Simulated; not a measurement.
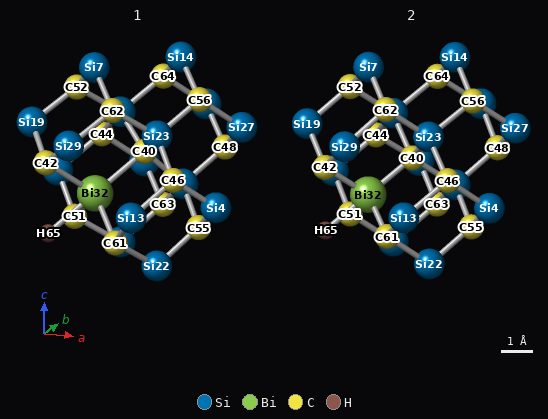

Two geometries of a defect cell of composition Si$_{31}$BiC$_{32}$H, drawn at one scale. One is the start of a relaxation, the other its converged end. Style: ball-and-stick. Shown: the atoms within 4.2 Å of the atom that moves most (axes of the cell of the calculation (origin shifted)), slightly off an axis.

All numbers below come from DFT, PBEsol, PAW, plane waves. Set-up: plane-wave cutoff 420 eV; k-point mesh 1 × 1 × 1; mesh shifted by (0.25, 0.25, 0.25); no spin polarisation; atoms relaxed in a fixed cell; force threshold 0.03 eV/Å; at most 80 steps.

Q: Which of the two is the end point?

A: Structure 1 is the relaxed one. The atom that moves furthest is a C atom (0.30 Å roughly along [1 1 1]). Largest moves by element: C 0.30 Å, H 0.14 Å, Si 0.10 Å, Bi 0.05 Å. The cell doesn't change. Among the contacts that change: Bi–C 1.851 → 2.150 Å, Bi–C 1.883 → 2.150 Å, Bi–C 1.911 → 2.160 Å, Bi–H 1.862 → 2.051 Å. Bond angles that change, for instance: Si–C–Si 107.7° → 115.7°, Si–C–Bi 109.8° → 102.2°, C–Si–C 107.9° → 101.3°. After 4 geometry steps the energy has fallen by 5.602 eV per cell of the calculation. The largest force component goes from 6.4 to 0.01 eV/Å. Cost: 20 s on 7 threads of Arm Neoverse-V2, peak memory 1.2 GiB.
